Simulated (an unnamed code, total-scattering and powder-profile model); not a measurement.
**K2Mn: what the settings do to G(r)**

Space group I4/mmm (no. 139), a = 3.8878 Å, c = 17.4427 Å.

| site | atom | x | y | z |
| --- | --- | --- | --- | --- |
| 2a | Mn | 0 | 0 | 0 |
| 4e | K | 0 | 0 | 0.3629 |

The structure is made up (other elements in a known structure type) and was relaxed with DFT (PBEsol) in that symmetry; it need not be stable.

Simulated PDF in the usual small-box form: Gaussian pair peaks weighted by bi bj/⟨b⟩² (atomic numbers for X-rays), the baseline −4πρ₀r, resolution damping and a Fourier cut at Qmax. Base settings: X-ray weights (bi = Z), Uiso Mn 0.0117, K 0.0129 Å², Qmax 18 Å⁻¹, Qdamp 0.04 Å⁻¹, Qbroad 0 Å⁻¹, δ₂ 1 Å², r up to 10.0 Å.

Maxima of clear prominence from the shortest distance on (24 at most), r in Å (G in Å⁻²): 3.71 (4.1), 4.79 (0.1), 5.49 (0.3), 6.58 (2.7), 7.36 (1.7), 8.60 (1.8), 9.13 (0.8).

Change: Qmax to 35.

Maxima: 3.70 (4.1), 4.79 (0.1), 5.49 (0.3), 6.58 (2.7), 7.36 (1.7), 8.61 (1.8), 9.13 (0.8). Against the base, the maximum nearest 3.71 Å goes from 4.1 to 4.1 Å⁻² (shells may merge or split there), the r.m.s. of G beyond 7.0 Å goes from 1.20 to 1.21 and the largest change of G is +0.0 Å⁻², at 3.9 Å. Qmax sets the resolution: a lower cut widens all peaks alike and adds ripples of period 2π/Qmax.

Change: Qmax to 12.

Maxima: 3.73 (4.1), 4.81 (0.1), 5.48 (0.3), 6.58 (2.4), 7.36 (1.7), 8.55 (1.8), 9.10 (0.5). Against the base, the maximum nearest 3.71 Å goes from 4.1 to 4.1 Å⁻² (shells may merge or split there), the r.m.s. of G beyond 7.0 Å goes from 1.20 to 1.21 and the largest change of G is +0.4 Å⁻², at 8.9 Å. Qmax sets the resolution: a lower cut widens all peaks alike and adds ripples of period 2π/Qmax.

Change: Qdamp to 0.08.

Maxima: 3.71 (3.9), 4.79 (0.1), 5.49 (0.3), 6.58 (2.4), 7.36 (1.5), 8.60 (1.5), 9.13 (0.7). Against the base, the maximum nearest 3.71 Å goes from 4.1 to 3.9 Å⁻² (shells may merge or split there), the r.m.s. of G beyond 7.0 Å goes from 1.20 to 1.00 and the largest change of G is +0.5 Å⁻², at 9.6 Å. Qdamp scales G by exp(−(Qdamp r)²/2), so it lowers the near peaks least.

Change: δ₂ to 4.

Maxima: 3.70 (4.4), 4.79 (0.2), 5.49 (0.4), 6.58 (2.8), 7.36 (1.8), 8.61 (1.9), 9.13 (0.9). Against the base, the maximum nearest 3.71 Å goes from 4.1 to 4.4 Å⁻² (shells may merge or split there), the r.m.s. of G beyond 7.0 Å goes from 1.20 to 1.23 and the largest change of G is +0.4 Å⁻², at 3.7 Å. δ₂ narrows mostly the nearest peaks, as correlated motion does.

**Question.** One more setting was changed from the base, and the maxima became 3.95 (17.5), 4.80 (14.5), 5.50 (15.4), 6.09 (5.4), 7.23 (13.1), 7.80 (8.7), 9.14 (30.1). Which, and how?

Against the base, the maximum at 3.71 Å is no longer clear, the r.m.s. of G beyond 7.0 Å goes from 1.20 to 11.96, the largest change of G is -43.1 Å⁻², at 6.6 Å and the ripple well below the shortest distance goes from 0.00 to 0.06. The change: the radiation to neutrons. Distances stay, weights change with bi bj. Mn scatters neutrons with a negative length, so pairs with the other elements lower G in the neutron run, where the deepest near point is -31.5 Å⁻² at 3.60 Å.

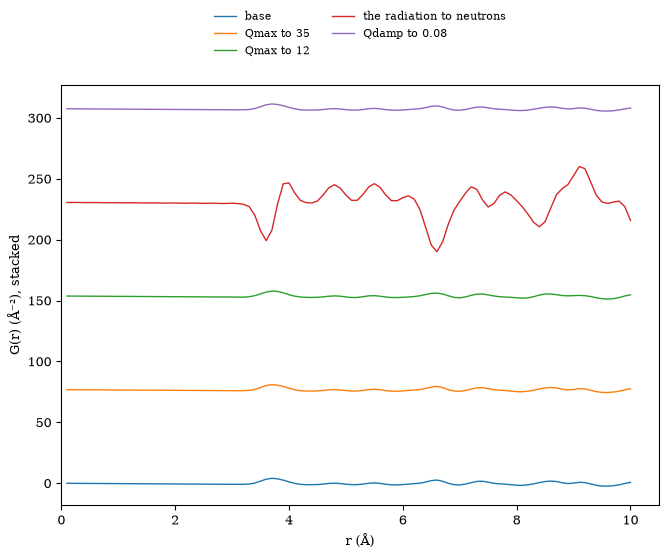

Measured cost of a run of the study that this comes from (unnamed code, cell relaxation, PBEsol, spin-polarised, K2Mn, 3 atoms, k-mesh 8×8×8, cutoff 420 eV): 2.2 min on 4 threads of Arm Neoverse V1, shared host.

[A formula made up here can match a known compound.]
